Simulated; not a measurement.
C$_{2}$H$_{4}$FNS (SMILES NC(=S)CF)

The calculation's input:

```
crystal:
  periodic: [false, false, false]
  atoms:
    - { symbol: "N", position_ang: [-1.2784, -0.2834, 0.2244] }
    - { symbol: C, position_ang: [-0.0884, 0.2179, 0.542] }
    - { symbol: S, position_ang: [1.17901, 0.11873, -0.51271] }
    - { symbol: C, position_ang: [0.04823, 0.94684, 1.92563] }
    - { symbol: F, position_ang: [-1.19814, 0.83275, 2.58085] }
    - { symbol: H, position_ang: [-1.4944, -0.6688, -0.6857] }
    - { symbol: H, position_ang: [-2.0737, -0.1383, 0.8627] }
    - { symbol: H, position_ang: [0.27225, 1.97646, 1.78247] }
    - { symbol: H, position_ang: [0.79854, 0.42986, 2.47437] }
basis:
  gaussian: { orbitals: "6-31G*" }
hamiltonian:
  xc: b3lyp
  dispersion: d4
relax:
  f_tol: 0.015
  max_steps: 40
output:
  orbitals: {}
```

Command:

```sh
dft run input.yaml --threads 1 --pin off --max-ram 2048MiB --backend cpu --events-out ev --progress --plain --runs-dir out
```

The fields are those of the relaxed geometry.

Method: RKS B3LYP-D4/6-31G*.

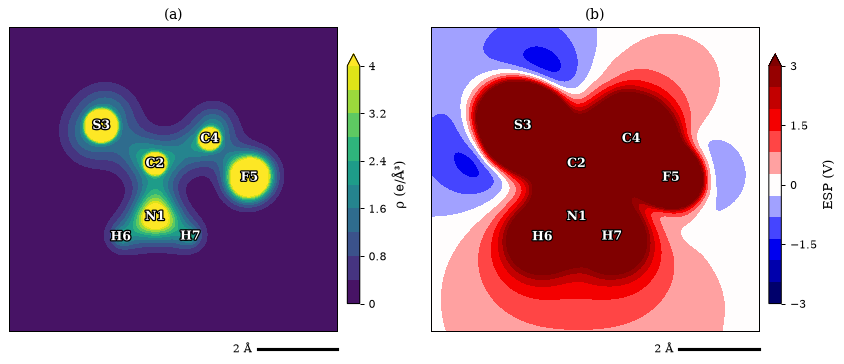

Figure 1. (a) total electron density; (b) molecular electrostatic potential on the plane of atoms C2, N1 and H6.

### Read the bonding off the picture.

The plane passes through N, C, S, F and H nuclei. C–N (1.34 Å): the density is about 2.4 e/Å³ at the midpoint. C–F (1.40 Å): the density is about 1.9 e/Å³ at the midpoint, with its minimum of 1.5 e/Å³ about 0.5 Å from C. C–C (1.52 Å): the density is about 1.8 e/Å³ at the midpoint. C–S (1.66 Å): ρ at the midpoint is about 1.5 e/Å³. N–H (1.01 Å): ρ is about 2.9 e/Å³ halfway. In this plane, outside the dense part of the molecule, the potential is most negative (−1.6 V) near S3.

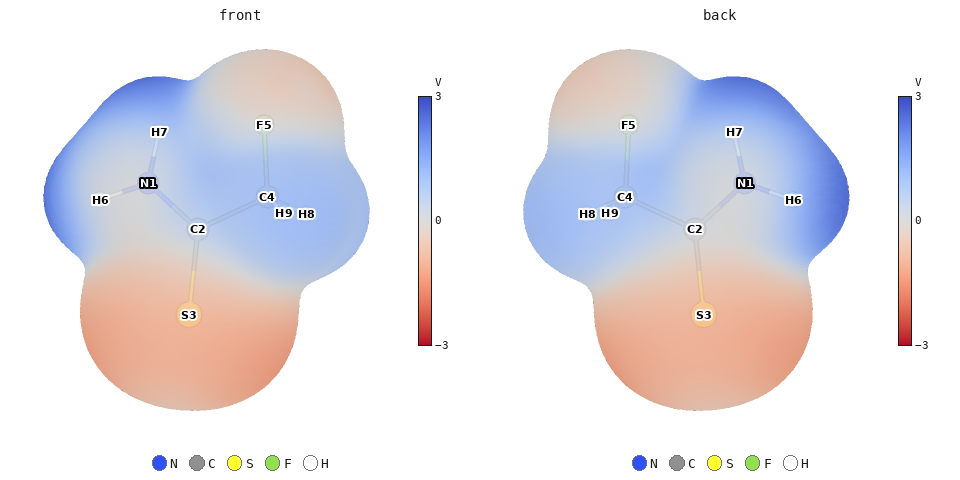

Figure 2. The electrostatic potential painted on the density surface at 0.002 e/bohr³, seen from the front and from behind; the colour scale runs from red (negative) to blue (positive).

### Where is the surface potential most negative and most positive?

The most negative region (about −1.3 V) lies over S3, the most positive (about +2.4 V) over H6 and H7.

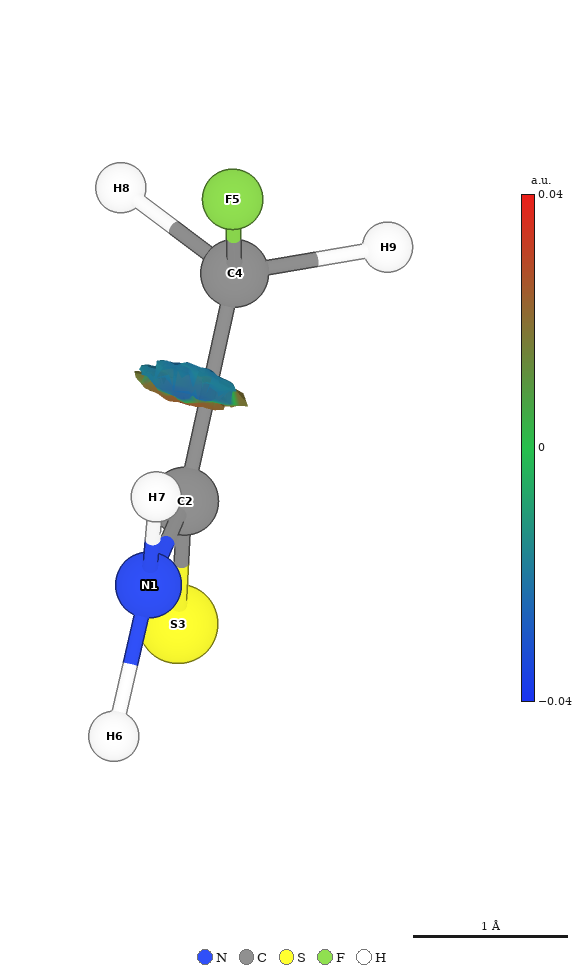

Figure 3. Non-covalent interaction (NCI) plot: the surface where the reduced density gradient is 0.5, for densities under 0.05 a.u., coloured by sign(λ₂)ρ; seen at an oblique angle.

### Which non-covalent interactions does the plot reveal?

H7···F5 (2.1 Å): a hydrogen bond (blue, attractive).

Timing: the B3LYP-D4/6-31G* relaxation behind this (9 atoms in its input) needed 27 s of wall time on one thread of Arm Neoverse V2. The host was shared, so the time is rough. The program was a development build.
